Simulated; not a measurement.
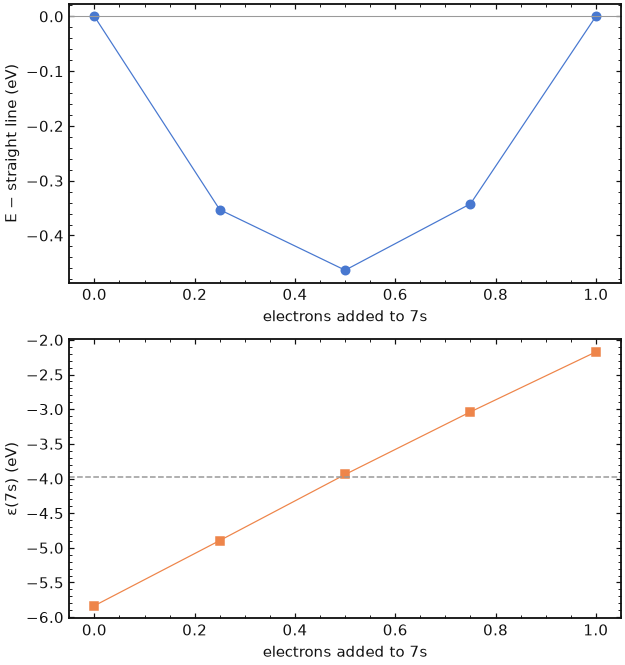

The calculation used the in-house radial solver at this level: Dirac Kohn-Sham, PBEsol, spin-unpolarised, spherical densities, point nucleus. The occupation of the 7s shell is varied from Fr⁺ ([Rn]) to Fr ([Rn] 7s1), with spherical fractional occupations. The plot shows the total energy less the straight line between the end points, and the eigenvalue of 7s (the dashed line is minus the energy to take the whole electron out).

Q: What does the shape say about the method?

A: The curve is convex (below the straight line), with the largest deviation among the points computed, −0.46 eV, at 0.5. The end points differ by 3.97 eV, the energy to take the electron out. The eigenvalue, which is the slope of the energy (Janak's theorem), moves from −5.83 eV at 0 to −2.17 eV at 1; for a straight line it would stay constant, and a parabola would sag by an eighth of this change, scaled to a whole electron, 0.46 eV. Convexity is the delocalisation error: fractional charges are too low in energy.

Time and hardware: 5 timed runs behind this needed 0.28 to 0.31 s of wall time each (median 0.29 s), on one thread (processor not recorded).
